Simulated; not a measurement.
**A van 't Hoff estimate for CClF3 + SnH3Cl ⇌ CHF3 + SnH2Cl2**

Species: CClF3 `FC(F)(F)Cl`, singlet; SnH3Cl `[Cl][SnH3]`, singlet; CHF3 (trifluoromethane) `FC(F)F`, singlet; SnH2Cl2 `[Cl][SnH2][Cl]`, singlet. The partners trade Cl for H: C–Cl and Sn–H bonds give way to C–H and Sn–Cl.

The electronic reaction energy at CCSD(T)/def2-TZVPP is -163.1 kJ/mol. Shapes: PBE0-D4/def2-TZVP. Programs: an electronic-structure code. Enthalpy and entropy come from rigid-rotor, harmonic-oscillator sums on unscaled PBE0-D4/def2-TZVP wavenumbers, ideal gases at 1 bar. Symmetry numbers: CClF3 3, SnH3Cl 3, CHF3 3, SnH2Cl2 2. R = 8.3145 J/(mol K).

```
T (K)  ΔH (kJ/mol)  ΔS (J/(mol K))
  800       -152.6            +6.9
 1100       -154.3            +5.1
 1400            ?               ?
```

Work out ln K at 800 and 1100 K, and from these estimate it at 1400 K.


1. 800 K: ΔG = -152.6 − 800 × (+6.9)/1000 = -158.1 kJ/mol; ln K = −ΔG/RT = +23.77.
2. 1100 K: ΔG = -154.3 − 1100 × (+5.1)/1000 = -159.9 kJ/mol; ln K = −ΔG/RT = +17.48.
3. Slope against 1000/T: (+17.48 − (+23.77))/(0.9091 − 1.2500) = +18.45, that is −ΔH/R with ΔH near -153 kJ/mol.
4. 1400 K: ln K = +23.77 + (+18.45) × (0.7143 − 1.2500) = +13.89.

The full sums give ΔH = -155.6 kJ/mol, ΔS = +4.1 J/(mol K), ΔG = -161.3 kJ/mol and ln K = +13.86 at 1400 K, so the line is off by +0.03 in ln K; without rounding the miss is +0.04, from the change of ΔH with temperature. The products are favoured over this whole range. An error of 10 kJ/mol in the energy moves ln K by 0.9 at 1400 K. Soft modes are treated as harmonic, which can err either way at these temperatures; the lowest are those of SnH2Cl2 (114 cm⁻¹). For atoms past krypton def2 sets carry core potentials with scalar relativity. Outer-core shells of Sn are correlated, in sets that cover them unevenly.

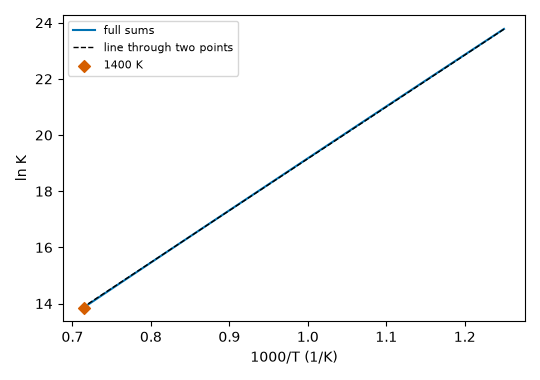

The van 't Hoff plot.

Wall-clock times with 5 atoms in the input: CCSD(T)/def2-TZVPP single point (4 runs), 4.3 to 14 s each; PBE0-D4/def2-TZVP vibrational analysis (4 runs), 11 to 26 s each. They ran on 2 to 4 threads of Arm Neoverse V2 (where recorded). Each time covers all that its run computed. Some hosts were shared, so the times are rough. The program was a development build.
